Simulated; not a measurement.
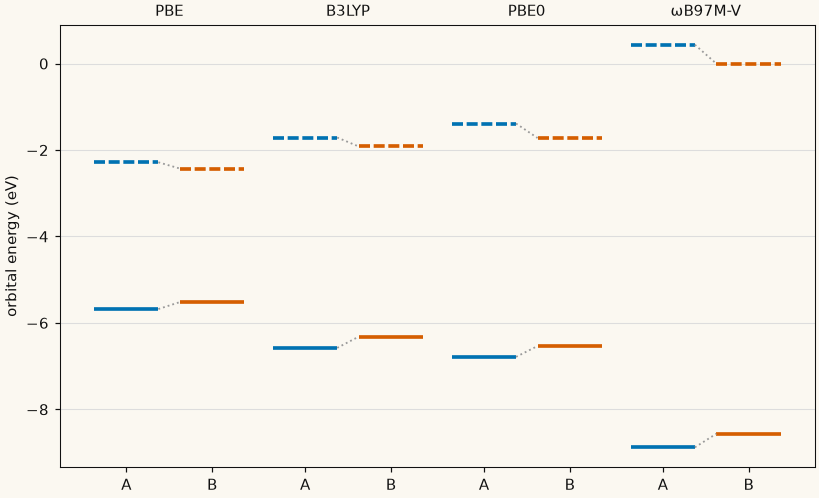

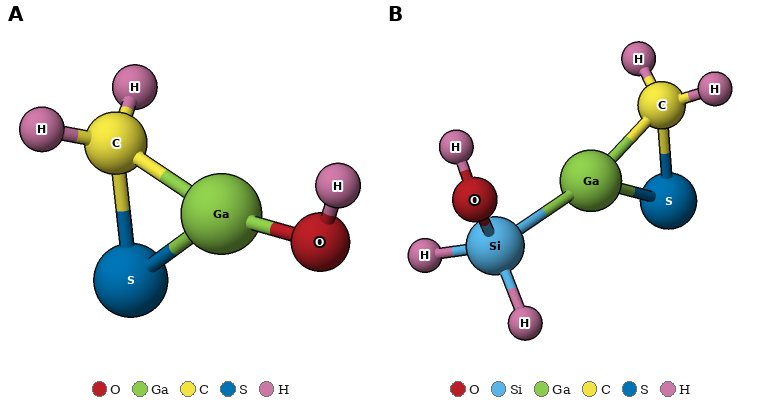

One change: A, CH₃GaOS (SMILES [OH][Ga]1[CH2][S]1), becomes B, CH₅GaOSSi (SMILES O[SiH2][Ga]1[CH2][S]1). OH on Ga is replaced by SiH₃O (bound through Si). HOMO (solid) and LUMO (dashed) computed in def2-TZVPP at PBE0-D4/def2-TZVP geometries, both minima by their frequencies, gas phase. Empty levels above zero depend strongly on the basis.

What does the change do to HOMO and LUMO?

PBE: the HOMO rises by 0.16 eV, the LUMO falls by 0.14 eV, and the separation goes from 3.40 to 3.09 eV. B3LYP: the HOMO rises by 0.26 eV, the LUMO falls by 0.21 eV, and the separation goes from 4.87 to 4.40 eV. PBE0: the HOMO rises by 0.25 eV, the LUMO falls by 0.33 eV, and the separation goes from 5.40 to 4.81 eV. ωB97M-V: the HOMO rises by 0.31 eV, the LUMO falls by 0.44 eV, and the separation goes from 9.31 to 8.56 eV.

Do the functionals agree on the effect?

They agree on the direction for both levels; the HOMO shift lies between 0.16 and 0.31 eV and the LUMO shift between −0.44 and −0.14 eV, while the separations themselves differ by up to 5.9 eV between functionals.

Known limits of this run: one conformer of each flexible molecule.
